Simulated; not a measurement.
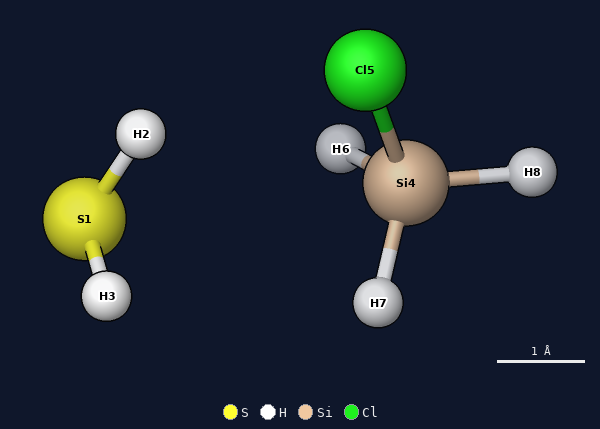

*The input geometry (ball-and-stick view, seen at a tilt; atoms are numbered from 1 in the order of the input).*

Bond lengths as drawn: Cl–Si 2.09 Å, H–S 1.35 Å and H–Si 1.48 to 1.49 Å.

**Molecular dynamics of SiH₅SCl (part 1 of 5)**

SiH₅SCl, computed with RKS B3LYP-D4/def2-SVP.

It belongs to a series of runs on one base structure; here: dynamics from the start. Figures and captions count atoms from 1; the log counts them from 0 in places.

Input
```yaml
crystal:
  periodic: [false, false, false]
  atoms:
    - { symbol: S, position_ang: [-0.226151, -0.896562, -2.270751] }
    - { symbol: H, position_ang: [0.849057, -0.209006, -1.822742] }
    - { symbol: H, position_ang: [-0.90932, 0.242933, -2.52514] }
    - { symbol: Si, position_ang: [-0.051174, 0.102071, 1.370979] }
    - { symbol: Cl, position_ang: [1.565462, 1.084569, 0.479459] }
    - { symbol: H, position_ang: [0.113281, -1.361577, 1.198002] }
    - { symbol: H, position_ang: [-1.310594, 0.585951, 0.753289] }
    - { symbol: H, position_ang: [-0.030561, 0.451621, 2.816804] }
basis:
  gaussian: { orbitals: def2-SVP }
hamiltonian:
  xc: b3lyp
  dispersion: d4
md:
  timestep: 1.0
  n_steps: 250
  ensemble: nvt_langevin
  temperature: 300.0
  initial_velocities: maxwell_boltzmann
  seed: 496651
  friction: 0.001
```

Run on 2 threads of Arm Neoverse N1, 16 GiB of memory available, shared host.

Command:
```bash
dft run input.yaml --threads 2 --pin off --max-ram 3072MiB --backend cpu --events-out ev --progress --plain --runs-dir out
```

What the program printed
```
Engine: dft, aarch64-unknown-linux-gnu
Functional definition: B3LYP
  parameter a0 = 0.2
  parameter ax = 0.72
  parameter ac = 0.81
  exchange = (1 - a0 - ax)*slater_x + ax*b88_x + a0*exact_x
  correlation = (1 - ac)*vwn_rpa_c + ac*lyp_c
802 factors; integrals over basis functions are off by at most 1.5e-4 eV
mean field evaluation 1: about -31309.2606 eV, gradient 1.4e1 eV
mean field evaluation 2: about -31309.5700 eV, gradient 9.7e0 eV
mean field evaluation 4: about -31309.8099 eV, gradient 3.4e-1 eV
mean field evaluation 8: about -31309.8101 eV, gradient 3.8e-3 eV
mean field -31309.81009518 eV, -1150.6142984462 hartree, gradient 1.6e-5 eV, S^2 0.000000; 0 other end points of the search recorded, 0 dependent functions left out
the calculation of the forces begins
reference -31309.81033240 eV, -1150.6143071642 hartree; 26, 26 occupied and 53, 53 virtual orbitals, 802 factors
md step     0: t =     0.00 fs  T =   262.5 K  F+E_penalty+E_count = -31310.06191248 eV  E_kin = 0.271446 eV  (21 SCF iters)
these checks for a lower state are left out or cut short: starts, cluster_reference, orbital_swaps, neighbouring_geometries, increment
802 factors; integrals over basis functions are off by at most 1.5e-4 eV
mean field evaluation 16: about -31309.7842 eV, gradient 2.3e-2 eV
mean field -31309.78417123 eV, -1150.6133457586 hartree, gradient 4.5e-5 eV, S^2 0.000000; 0 other end points of the search recorded, 0 dependent functions left out
the calculation of the forces begins
reference -31309.78440782 eV, -1150.6133544533 hartree; 26, 26 occupied and 53, 53 virtual orbitals, 802 factors
md step     1: t =     1.00 fs  T =   230.6 K  F+E_penalty+E_count = -31310.03593232 eV  E_kin = 0.238452 eV  (21 SCF iters, 3 dispersion substeps)
[... from here on the SCF iterations and repeated set-up lines of each step are left out, up to the last step ...]
md step     2: t =     2.00 fs  T =   182.6 K  F+E_penalty+E_count = -31309.98337263 eV  E_kin = 0.188796 eV  (23 SCF iters, 3 dispersion substeps)
md step     3: t =     3.00 fs  T =   148.9 K  F+E_penalty+E_count = -31309.94211377 eV  E_kin = 0.154002 eV  (23 SCF iters, 3 dispersion substeps)
md step     4: t =     4.00 fs  T =   137.0 K  F+E_penalty+E_count = -31309.93406115 eV  E_kin = 0.141672 eV  (22 SCF iters, 3 dispersion substeps)
md step     5: t =     5.00 fs  T =   161.5 K  F+E_penalty+E_count = -31309.95924236 eV  E_kin = 0.166974 eV  (22 SCF iters, 3 dispersion substeps)
md step     6: t =     6.00 fs  T =   195.7 K  F+E_penalty+E_count = -31309.99305057 eV  E_kin = 0.202385 eV  (22 SCF iters, 3 dispersion substeps)
md step     7: t =     7.00 fs  T =   190.6 K  F+E_penalty+E_count = -31309.99761285 eV  E_kin = 0.197102 eV  (21 SCF iters, 3 dispersion substeps)
md step     8: t =     8.00 fs  T =   156.0 K  F+E_penalty+E_count = -31309.96071552 eV  E_kin = 0.161318 eV  (22 SCF iters, 3 dispersion substeps)
md step     9: t =     9.00 fs  T =   114.4 K  F+E_penalty+E_count = -31309.91620983 eV  E_kin = 0.118336 eV  (22 SCF iters, 3 dispersion substeps)
md step    10: t =    10.00 fs  T =   109.0 K  F+E_penalty+E_count = -31309.91095545 eV  E_kin = 0.112717 eV  (22 SCF iters, 3 dispersion substeps)
md step    11: t =    11.00 fs  T =   142.4 K  F+E_penalty+E_count = -31309.94801437 eV  E_kin = 0.147269 eV  (22 SCF iters, 3 dispersion substeps)
md step    12: t =    12.00 fs  T =   179.1 K  F+E_penalty+E_count = -31309.98582530 eV  E_kin = 0.185246 eV  (22 SCF iters, 3 dispersion substeps)
md step    13: t =    13.00 fs  T =   184.8 K  F+E_penalty+E_count = -31309.99224631 eV  E_kin = 0.191147 eV  (22 SCF iters, 3 dispersion substeps)
md step    14: t =    14.00 fs  T =   169.1 K  F+E_penalty+E_count = -31309.97186374 eV  E_kin = 0.174830 eV  (23 SCF iters, 3 dispersion substeps)
md step    15: t =    15.00 fs  T =   142.2 K  F+E_penalty+E_count = -31309.94820751 eV  E_kin = 0.147048 eV  (23 SCF iters, 3 dispersion substeps)
md step    16: t =    16.00 fs  T =   132.7 K  F+E_penalty+E_count = -31309.94011383 eV  E_kin = 0.137183 eV  (23 SCF iters, 3 dispersion substeps)
md step    17: t =    17.00 fs  T =   142.7 K  F+E_penalty+E_count = -31309.95359745 eV  E_kin = 0.147569 eV  (22 SCF iters, 3 dispersion substeps)
md step    18: t =    18.00 fs  T =   165.2 K  F+E_penalty+E_count = -31309.98026361 eV  E_kin = 0.170873 eV  (22 SCF iters, 3 dispersion substeps)
md step    19: t =    19.00 fs  T =   182.0 K  F+E_penalty+E_count = -31309.99677414 eV  E_kin = 0.188165 eV  (22 SCF iters, 3 dispersion substeps)
md step    20: t =    20.00 fs  T =   162.1 K  F+E_penalty+E_count = -31309.98432960 eV  E_kin = 0.167624 eV  (21 SCF iters, 3 dispersion substeps)
md step    21: t =    21.00 fs  T =   128.3 K  F+E_penalty+E_count = -31309.95311904 eV  E_kin = 0.132627 eV  (22 SCF iters, 3 dispersion substeps)
md step    22: t =    22.00 fs  T =   114.7 K  F+E_penalty+E_count = -31309.93772294 eV  E_kin = 0.118626 eV  (22 SCF iters, 3 dispersion substeps)
md step    23: t =    23.00 fs  T =   131.1 K  F+E_penalty+E_count = -31309.95478841 eV  E_kin = 0.135528 eV  (22 SCF iters, 3 dispersion substeps)
md step    24: t =    24.00 fs  T =   149.5 K  F+E_penalty+E_count = -31309.98049521 eV  E_kin = 0.154548 eV  (22 SCF iters, 3 dispersion substeps)
md step    25: t =    25.00 fs  T =   159.3 K  F+E_penalty+E_count = -31309.98424043 eV  E_kin = 0.164696 eV  (22 SCF iters, 3 dispersion substeps)
md step    26: t =    26.00 fs  T =   145.1 K  F+E_penalty+E_count = -31309.96225845 eV  E_kin = 0.150093 eV  (22 SCF iters, 3 dispersion substeps)
md step    27: t =    27.00 fs  T =   122.6 K  F+E_penalty+E_count = -31309.93652612 eV  E_kin = 0.126776 eV  (22 SCF iters, 3 dispersion substeps)
md step    28: t =    28.00 fs  T =   117.6 K  F+E_penalty+E_count = -31309.92991235 eV  E_kin = 0.121573 eV  (22 SCF iters, 3 dispersion substeps)
md step    29: t =    29.00 fs  T =   139.9 K  F+E_penalty+E_count = -31309.94932184 eV  E_kin = 0.144704 eV  (23 SCF iters, 3 dispersion substeps)
md step    30: t =    30.00 fs  T =   175.4 K  F+E_penalty+E_count = -31309.98327145 eV  E_kin = 0.181420 eV  (22 SCF iters, 3 dispersion substeps)
md step    31: t =    31.00 fs  T =   209.1 K  F+E_penalty+E_count = -31310.00628119 eV  E_kin = 0.216193 eV  (22 SCF iters, 3 dispersion substeps)
md step    32: t =    32.00 fs  T =   199.1 K  F+E_penalty+E_count = -31309.99520031 eV  E_kin = 0.205914 eV  (22 SCF iters, 3 dispersion substeps)
md step    33: t =    33.00 fs  T =   160.6 K  F+E_penalty+E_count = -31309.95206425 eV  E_kin = 0.166096 eV  (22 SCF iters, 3 dispersion substeps)
md step    34: t =    34.00 fs  T =   129.0 K  F+E_penalty+E_count = -31309.91482410 eV  E_kin = 0.133359 eV  (22 SCF iters, 3 dispersion substeps)
md step    35: t =    35.00 fs  T =   132.8 K  F+E_penalty+E_count = -31309.92053385 eV  E_kin = 0.137325 eV  (23 SCF iters, 3 dispersion substeps)
md step    36: t =    36.00 fs  T =   173.5 K  F+E_penalty+E_count = -31309.95876470 eV  E_kin = 0.179366 eV  (23 SCF iters, 3 dispersion substeps)
md step    37: t =    37.00 fs  T =   194.3 K  F+E_penalty+E_count = -31309.98118803 eV  E_kin = 0.200942 eV  (23 SCF iters, 3 dispersion substeps)
md step    38: t =    38.00 fs  T =   173.9 K  F+E_penalty+E_count = -31309.96161492 eV  E_kin = 0.179776 eV  (23 SCF iters, 3 dispersion substeps)
md step    39: t =    39.00 fs  T =   132.4 K  F+E_penalty+E_count = -31309.91594572 eV  E_kin = 0.136898 eV  (23 SCF iters, 3 dispersion substeps)
md step    40: t =    40.00 fs  T =    93.4 K  F+E_penalty+E_count = -31309.87760788 eV  E_kin = 0.096614 eV  (22 SCF iters, 3 dispersion substeps)
md step    41: t =    41.00 fs  T =    88.0 K  F+E_penalty+E_count = -31309.87247451 eV  E_kin = 0.091007 eV  (23 SCF iters, 3 dispersion substeps)
md step    42: t =    42.00 fs  T =   119.2 K  F+E_penalty+E_count = -31309.90424367 eV  E_kin = 0.123274 eV  (22 SCF iters, 3 dispersion substeps)
md step    43: t =    43.00 fs  T =   165.3 K  F+E_penalty+E_count = -31309.95128486 eV  E_kin = 0.170897 eV  (22 SCF iters, 3 dispersion substeps)
md step    44: t =    44.00 fs  T =   190.2 K  F+E_penalty+E_count = -31309.97596796 eV  E_kin = 0.196688 eV  (21 SCF iters, 3 dispersion substeps)
md step    45: t =    45.00 fs  T =   169.2 K  F+E_penalty+E_count = -31309.95418981 eV  E_kin = 0.174964 eV  (22 SCF iters, 3 dispersion substeps)
md step    46: t =    46.00 fs  T =   131.5 K  F+E_penalty+E_count = -31309.90964424 eV  E_kin = 0.135998 eV  (22 SCF iters, 3 dispersion substeps)
md step    47: t =    47.00 fs  T =   116.3 K  F+E_penalty+E_count = -31309.89299252 eV  E_kin = 0.120245 eV  (22 SCF iters, 3 dispersion substeps)
md step    48: t =    48.00 fs  T =   144.9 K  F+E_penalty+E_count = -31309.92391454 eV  E_kin = 0.149886 eV  (22 SCF iters, 3 dispersion substeps)
md step    49: t =    49.00 fs  T =   186.4 K  F+E_penalty+E_count = -31309.96730537 eV  E_kin = 0.192703 eV  (23 SCF iters, 3 dispersion substeps)
md step    50: t =    50.00 fs  T =   196.6 K  F+E_penalty+E_count = -31309.98179459 eV  E_kin = 0.203310 eV  (22 SCF iters, 3 dispersion substeps)
md step    51: t =    51.00 fs  T =   174.2 K  F+E_penalty+E_count = -31309.96074625 eV  E_kin = 0.180167 eV  (22 SCF iters, 3 dispersion substeps)
md step    52: t =    52.00 fs  T =   143.0 K  F+E_penalty+E_count = -31309.92473689 eV  E_kin = 0.147873 eV  (23 SCF iters, 3 dispersion substeps)
md step    53: t =    53.00 fs  T =   118.6 K  F+E_penalty+E_count = -31309.90025009 eV  E_kin = 0.122664 eV  (23 SCF iters, 3 dispersion substeps)
md step    54: t =    54.00 fs  T =   121.6 K  F+E_penalty+E_count = -31309.90168426 eV  E_kin = 0.125789 eV  (22 SCF iters, 3 dispersion substeps)
md step    55: t =    55.00 fs  T =   144.0 K  F+E_penalty+E_count = -31309.92647758 eV  E_kin = 0.148954 eV  (22 SCF iters, 3 dispersion substeps)
md step    56: t =    56.00 fs  T =   166.7 K  F+E_penalty+E_count = -31309.95107912 eV  E_kin = 0.172344 eV  (22 SCF iters, 3 dispersion substeps)
md step    57: t =    57.00 fs  T =   162.0 K  F+E_penalty+E_count = -31309.94732660 eV  E_kin = 0.167567 eV  (22 SCF iters, 3 dispersion substeps)
md step    58: t =    58.00 fs  T =   132.3 K  F+E_penalty+E_count = -31309.91157167 eV  E_kin = 0.136852 eV  (22 SCF iters, 3 dispersion substeps)
md step    59: t =    59.00 fs  T =   103.6 K  F+E_penalty+E_count = -31309.87968778 eV  E_kin = 0.107113 eV  (22 SCF iters, 3 dispersion substeps)
md step    60: t =    60.00 fs  T =   109.2 K  F+E_penalty+E_count = -31309.88580000 eV  E_kin = 0.112879 eV  (22 SCF iters, 3 dispersion substeps)
md step    61: t =    61.00 fs  T =   126.1 K  F+E_penalty+E_count = -31309.91056626 eV  E_kin = 0.130365 eV  (22 SCF iters, 3 dispersion substeps)
md step    62: t =    62.00 fs  T =   134.7 K  F+E_penalty+E_count = -31309.91845333 eV  E_kin = 0.139340 eV  (21 SCF iters, 3 dispersion substeps)
md step    63: t =    63.00 fs  T =   117.8 K  F+E_penalty+E_count = -31309.90292704 eV  E_kin = 0.121814 eV  (22 SCF iters, 3 dispersion substeps)
md step    64: t =    64.00 fs  T =    99.9 K  F+E_penalty+E_count = -31309.88265998 eV  E_kin = 0.103293 eV  (22 SCF iters, 3 dispersion substeps)
md step    65: t =    65.00 fs  T =    95.6 K  F+E_penalty+E_count = -31309.87653743 eV  E_kin = 0.098875 eV  (23 SCF iters, 3 dispersion substeps)
md step    66: t =    66.00 fs  T =   108.5 K  F+E_penalty+E_count = -31309.89181122 eV  E_kin = 0.112158 eV  (22 SCF iters, 3 dispersion substeps)
md step    67: t =    67.00 fs  T =   136.8 K  F+E_penalty+E_count = -31309.92316945 eV  E_kin = 0.141491 eV  (22 SCF iters, 3 dispersion substeps)
md step    68: t =    68.00 fs  T =   166.6 K  F+E_penalty+E_count = -31309.95225473 eV  E_kin = 0.172248 eV  (22 SCF iters, 3 dispersion substeps)
md step    69: t =    69.00 fs  T =   168.2 K  F+E_penalty+E_count = -31309.95641787 eV  E_kin = 0.173946 eV  (21 SCF iters, 3 dispersion substeps)
md step    70: t =    70.00 fs  T =   144.8 K  F+E_penalty+E_count = -31309.93175532 eV  E_kin = 0.149780 eV  (22 SCF iters, 3 dispersion substeps)
md step    71: t =    71.00 fs  T =   127.2 K  F+E_penalty+E_count = -31309.90519913 eV  E_kin = 0.131554 eV  (21 SCF iters, 3 dispersion substeps)
md step    72: t =    72.00 fs  T =   129.2 K  F+E_penalty+E_count = -31309.91057353 eV  E_kin = 0.133567 eV  (22 SCF iters, 3 dispersion substeps)
md step    73: t =    73.00 fs  T =   161.2 K  F+E_penalty+E_count = -31309.94699909 eV  E_kin = 0.166675 eV  (22 SCF iters, 3 dispersion substeps)
md step    74: t =    74.00 fs  T =   182.8 K  F+E_penalty+E_count = -31309.97498944 eV  E_kin = 0.189010 eV  (21 SCF iters, 3 dispersion substeps)
md step    75: t =    75.00 fs  T =   181.9 K  F+E_penalty+E_count = -31309.96267965 eV  E_kin = 0.188145 eV  (21 SCF iters, 3 dispersion substeps)
md step    76: t =    76.00 fs  T =   138.6 K  F+E_penalty+E_count = -31309.91710324 eV  E_kin = 0.143280 eV  (23 SCF iters, 3 dispersion substeps)
md step    77: t =    77.00 fs  T =    95.4 K  F+E_penalty+E_count = -31309.87372088 eV  E_kin = 0.098696 eV  (23 SCF iters, 3 dispersion substeps)
md step    78: t =    78.00 fs  T =    88.3 K  F+E_penalty+E_count = -31309.86167922 eV  E_kin = 0.091324 eV  (23 SCF iters, 3 dispersion substeps)
md step    79: t =    79.00 fs  T =   115.4 K  F+E_penalty+E_count = -31309.88688247 eV  E_kin = 0.119290 eV  (22 SCF iters, 3 dispersion substeps)
md step    80: t =    80.00 fs  T =   152.2 K  F+E_penalty+E_count = -31309.92983818 eV  E_kin = 0.157382 eV  (22 SCF iters, 3 dispersion substeps)
md step    81: t =    81.00 fs  T =   175.7 K  F+E_penalty+E_count = -31309.95770756 eV  E_kin = 0.181694 eV  (21 SCF iters, 3 dispersion substeps)
md step    82: t =    82.00 fs  T =   155.5 K  F+E_penalty+E_count = -31309.94776168 eV  E_kin = 0.160801 eV  (21 SCF iters, 3 dispersion substeps)
md step    83: t =    83.00 fs  T =   122.9 K  F+E_penalty+E_count = -31309.91161233 eV  E_kin = 0.127140 eV  (22 SCF iters, 3 dispersion substeps)
md step    84: t =    84.00 fs  T =   106.3 K  F+E_penalty+E_count = -31309.89270626 eV  E_kin = 0.109963 eV  (22 SCF iters, 3 dispersion substeps)
md step    85: t =    85.00 fs  T =   122.3 K  F+E_penalty+E_count = -31309.91773414 eV  E_kin = 0.126488 eV  (22 SCF iters, 3 dispersion substeps)
md step    86: t =    86.00 fs  T =   162.3 K  F+E_penalty+E_count = -31309.96294544 eV  E_kin = 0.167856 eV  (22 SCF iters, 3 dispersion substeps)
md step    87: t =    87.00 fs  T =   189.5 K  F+E_penalty+E_count = -31309.98713778 eV  E_kin = 0.195934 eV  (21 SCF iters, 3 dispersion substeps)
md step    88: t =    88.00 fs  T =   172.3 K  F+E_penalty+E_count = -31309.97065312 eV  E_kin = 0.178189 eV  (21 SCF iters, 3 dispersion substeps)
md step    89: t =    89.00 fs  T =   136.2 K  F+E_penalty+E_count = -31309.92917271 eV  E_kin = 0.140847 eV  (23 SCF iters, 3 dispersion substeps)
md step    90: t =    90.00 fs  T =   104.5 K  F+E_penalty+E_count = -31309.89482910 eV  E_kin = 0.108019 eV  (22 SCF iters, 3 dispersion substeps)
md step    91: t =    91.00 fs  T =    99.7 K  F+E_penalty+E_count = -31309.89200371 eV  E_kin = 0.103071 eV  (23 SCF iters, 3 dispersion substeps)
md step    92: t =    92.00 fs  T =   130.1 K  F+E_penalty+E_count = -31309.92169044 eV  E_kin = 0.134509 eV  (23 SCF iters, 3 dispersion substeps)
md step    93: t =    93.00 fs  T =   164.8 K  F+E_penalty+E_count = -31309.95867319 eV  E_kin = 0.170370 eV  (22 SCF iters, 3 dispersion substeps)
md step    94: t =    94.00 fs  T =   163.8 K  F+E_penalty+E_count = -31309.96785811 eV  E_kin = 0.169365 eV  (22 SCF iters, 3 dispersion substeps)
md step    95: t =    95.00 fs  T =   133.2 K  F+E_penalty+E_count = -31309.93822933 eV  E_kin = 0.137729 eV  (22 SCF iters, 3 dispersion substeps)
md step    96: t =    96.00 fs  T =    99.4 K  F+E_penalty+E_count = -31309.90109167 eV  E_kin = 0.102772 eV  (22 SCF iters, 3 dispersion substeps)
md step    97: t =    97.00 fs  T =    96.9 K  F+E_penalty+E_count = -31309.89972740 eV  E_kin = 0.100210 eV  (21 SCF iters, 3 dispersion substeps)
md step    98: t =    98.00 fs  T =   128.9 K  F+E_penalty+E_count = -31309.93599496 eV  E_kin = 0.133268 eV  (22 SCF iters, 3 dispersion substeps)
md step    99: t =    99.00 fs  T =   168.1 K  F+E_penalty+E_count = -31309.97411353 eV  E_kin = 0.173794 eV  (22 SCF iters, 3 dispersion substeps)
md step   100: t =   100.00 fs  T =   173.3 K  F+E_penalty+E_count = -31309.98419664 eV  E_kin = 0.179194 eV  (22 SCF iters, 3 dispersion substeps)
md step   101: t =   101.00 fs  T =   157.4 K  F+E_penalty+E_count = -31309.96919028 eV  E_kin = 0.162716 eV  (22 SCF iters, 3 dispersion substeps)
md step   102: t =   102.00 fs  T =   135.3 K  F+E_penalty+E_count = -31309.94852329 eV  E_kin = 0.139887 eV  (22 SCF iters, 3 dispersion substeps)
md step   103: t =   103.00 fs  T =   132.2 K  F+E_penalty+E_count = -31309.94094921 eV  E_kin = 0.136662 eV  (23 SCF iters, 3 dispersion substeps)
md step   104: t =   104.00 fs  T =   145.8 K  F+E_penalty+E_count = -31309.95326767 eV  E_kin = 0.150761 eV  (22 SCF iters, 3 dispersion substeps)
md step   105: t =   105.00 fs  T =   162.6 K  F+E_penalty+E_count = -31309.97531743 eV  E_kin = 0.168145 eV  (22 SCF iters, 3 dispersion substeps)
md step   106: t =   106.00 fs  T =   173.7 K  F+E_penalty+E_count = -31309.98815659 eV  E_kin = 0.179623 eV  (21 SCF iters, 3 dispersion substeps)
md step   107: t =   107.00 fs  T =   163.1 K  F+E_penalty+E_count = -31309.97390734 eV  E_kin = 0.168648 eV  (21 SCF iters, 3 dispersion substeps)
md step   108: t =   108.00 fs  T =   127.2 K  F+E_penalty+E_count = -31309.93953892 eV  E_kin = 0.131508 eV  (22 SCF iters, 3 dispersion substeps)
md step   109: t =   109.00 fs  T =   112.4 K  F+E_penalty+E_count = -31309.92013257 eV  E_kin = 0.116244 eV  (22 SCF iters, 3 dispersion substeps)
md step   110: t =   110.00 fs  T =   120.6 K  F+E_penalty+E_count = -31309.93155896 eV  E_kin = 0.124662 eV  (22 SCF iters, 3 dispersion substeps)
md step   111: t =   111.00 fs  T =   138.1 K  F+E_penalty+E_count = -31309.95177563 eV  E_kin = 0.142794 eV  (22 SCF iters, 3 dispersion substeps)
md step   112: t =   112.00 fs  T =   142.3 K  F+E_penalty+E_count = -31309.95341993 eV  E_kin = 0.147176 eV  (21 SCF iters, 3 dispersion substeps)
md step   113: t =   113.00 fs  T =   125.4 K  F+E_penalty+E_count = -31309.93130252 eV  E_kin = 0.129703 eV  (22 SCF iters, 3 dispersion substeps)
md step   114: t =   114.00 fs  T =    97.1 K  F+E_penalty+E_count = -31309.90370253 eV  E_kin = 0.100417 eV  (22 SCF iters, 3 dispersion substeps)
md step   115: t =   115.00 fs  T =    90.2 K  F+E_penalty+E_count = -31309.89493607 eV  E_kin = 0.093288 eV  (22 SCF iters, 3 dispersion substeps)
md step   116: t =   116.00 fs  T =   111.5 K  F+E_penalty+E_count = -31309.91415294 eV  E_kin = 0.115310 eV  (23 SCF iters, 3 dispersion substeps)
md step   117: t =   117.00 fs  T =   145.5 K  F+E_penalty+E_count = -31309.94985318 eV  E_kin = 0.150458 eV  (22 SCF iters, 3 dispersion substeps)
md step   118: t =   118.00 fs  T =   165.0 K  F+E_penalty+E_count = -31309.97676901 eV  E_kin = 0.170637 eV  (22 SCF iters, 3 dispersion substeps)
md step   119: t =   119.00 fs  T =   163.1 K  F+E_penalty+E_count = -31309.97211300 eV  E_kin = 0.168702 eV  (21 SCF iters, 3 dispersion substeps)
md step   120: t =   120.00 fs  T =   131.5 K  F+E_penalty+E_count = -31309.93965299 eV  E_kin = 0.135980 eV  (22 SCF iters, 3 dispersion substeps)
md step   121: t =   121.00 fs  T =   118.8 K  F+E_penalty+E_count = -31309.91650901 eV  E_kin = 0.122858 eV  (23 SCF iters, 3 dispersion substeps)
md step   122: t =   122.00 fs  T =   139.1 K  F+E_penalty+E_count = -31309.93409570 eV  E_kin = 0.143796 eV  (22 SCF iters, 3 dispersion substeps)
md step   123: t =   123.00 fs  T =   180.9 K  F+E_penalty+E_count = -31309.97819248 eV  E_kin = 0.187059 eV  (22 SCF iters, 3 dispersion substeps)
md step   124: t =   124.00 fs  T =   197.7 K  F+E_penalty+E_count = -31310.00236230 eV  E_kin = 0.204461 eV  (22 SCF iters, 3 dispersion substeps)
md step   125: t =   125.00 fs  T =   183.9 K  F+E_penalty+E_count = -31309.98659378 eV  E_kin = 0.190215 eV  (22 SCF iters, 3 dispersion substeps)
```

Run time: the B3LYP-D4/def2-SVP dynamics run behind this (8 atoms in its input) took 8.4 min on 2 threads of Arm Neoverse N1. The machine was shared with other jobs. The program was a development build.
